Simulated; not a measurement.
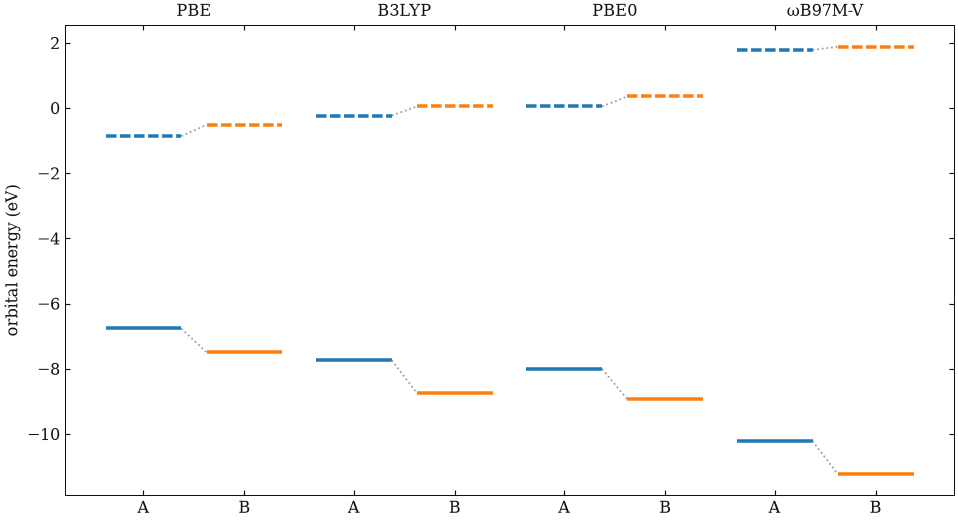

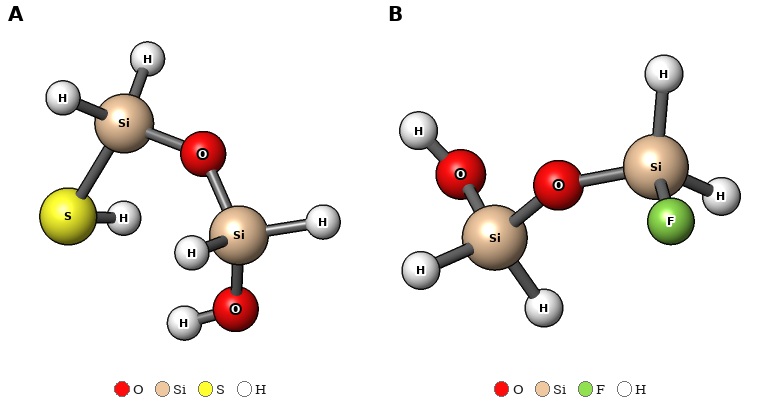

One change: A, Si₂H₆SO₂ (SMILES O[SiH2]O[SiH2]S), becomes B, Si₂H₅O₂F (SMILES O[SiH2]O[SiH2]F). SH on Si is replaced by F. HOMO (solid) and LUMO (dashed) computed in def2-TZVPP at PBE0-D4/def2-TZVP geometries, both minima by their frequencies, gas phase. Empty levels above zero depend strongly on the basis.

**What does the change do to HOMO and LUMO?**

PBE: the HOMO falls by 0.73 eV, the LUMO rises by 0.35 eV, and the separation goes from 5.90 to 6.98 eV. B3LYP: the HOMO falls by 1.01 eV, the LUMO rises by 0.28 eV, and the separation goes from 7.51 to 8.80 eV. PBE0: the HOMO falls by 0.94 eV, the LUMO rises by 0.31 eV, and the separation goes from 8.05 to 9.30 eV. ωB97M-V: the HOMO falls by 1.01 eV, the LUMO rises by 0.10 eV, and the separation goes from 12.00 to 13.11 eV.

**Do the functionals agree on the effect?**

They agree on the direction for both levels; the HOMO shift lies between −1.01 and −0.73 eV and the LUMO shift between 0.10 and 0.35 eV, while the separations themselves differ by up to 6.1 eV between functionals.

Known limits of this run: one conformer of each flexible molecule.
